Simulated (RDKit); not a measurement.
Geometry relaxation, with input and output: SiHSCl$_{2}$F

System: SiHSCl$_{2}$F.
Method: MMFF94 (RDKit 2026.09.1).

The geometry comes from this level: GFN2-xTB.

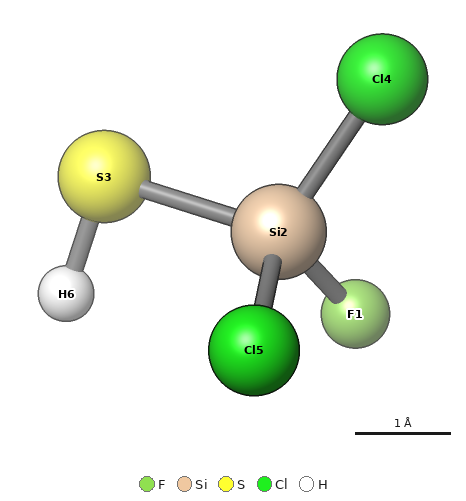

The starting structure (ball-and-stick view, seen at a tilt; atoms are numbered from 1 in the order of the input).

The input (ff.py):
```python
# MMFF94 minimise with RDKit
import json
import numpy as np
from rdkit import Chem
from rdkit.Chem import AllChem

mol = Chem.MolFromMolFile("mol.sdf", removeHs=False)
symbols = [a.GetSymbol() for a in mol.GetAtoms()]
start = mol.GetConformer().GetPositions().copy()

props = AllChem.MMFFGetMoleculeProperties(mol, mmffVariant="MMFF94")
ff = AllChem.MMFFGetMoleculeForceField(mol, props)
e0 = ff.CalcEnergy()
print(f"start   E = {e0:.5f} kcal/mol")
path, flag, n = [], 1, 0
while flag and n < 2000:
    flag = ff.Minimize(maxIts=50, forceTol=0.0001)
    n += 50
    path.append((n, ff.CalcEnergy(), mol.GetConformer().GetPositions().tolist()))
    print(f"{n:5d}   E = {path[-1][1]:.5f} kcal/mol")
print("converged" if flag == 0 else "iteration limit reached")
final = mol.GetConformer().GetPositions()
for a, p in zip(symbols, final):
    print(f"{a:<2} {p[0]:11.5f} {p[1]:11.5f} {p[2]:11.5f}")
print(f"energy gained {e0 - path[-1][1]:.4f} kcal/mol")
json.dump(dict(symbols=symbols, start=start.tolist(), start_energy=e0, energy=path[-1][1], final=final.tolist(), path=path, success=flag == 0), open("results.json", "w"))
```

File mol.sdf:
```

     RDKit          3D

  6  5  0  0  0  0  0  0  0  0999 V2000
    0.9764   -0.7746   -1.1350 F   0  0  0  0  0  0  0  0  0  0  0  0
   -0.2522   -0.0409   -0.3931 Si  0  0  0  0  0  4  0  0  0  0  0  0
    0.0542   -0.3328    1.7051 S   0  0  0  0  0  0  0  0  0  0  0  0
   -1.9265   -0.9425   -0.9693 Cl  0  0  0  0  0  0  0  0  0  0  0  0
   -0.1153    1.8763   -0.9497 Cl  0  0  0  0  0  0  0  0  0  0  0  0
    1.2634    0.2146    1.7421 H   0  0  0  0  0  0  0  0  0  0  0  0
  2  1  1  0
  3  2  1  0
  4  2  1  0
  5  2  1  0
  6  3  1  0
M  END
$$$$
```

Machine: 1 thread of Arm Neoverse V1, 24 GiB of memory available, shared host.

Launched with:
```bash
python ff.py
```

What the program printed:
```
start   E = -11.10549 kcal/mol
   50   E = -13.99196 kcal/mol
converged
F      1.01824    -0.84208    -1.15943
Si    -0.18142    -0.10167    -0.40357
S      0.06094    -0.32682     1.70115
Cl    -1.98051    -0.85168    -1.00393
Cl    -0.18998     1.88268    -0.88386
H      1.27273     0.23965     1.74973
energy gained 2.8865 kcal/mol
```

Key numbers:

| quantity | value |
| --- | --- |
| outcome | converged |
| total energy | −0.022298 hartree |
| peak memory | 0.073 GiB |

The RDKit run behind this (6 atoms in its input) needed 0.22 s (wall time) on one thread of Arm Neoverse V1. The machine was shared with other jobs, which can slow a run.
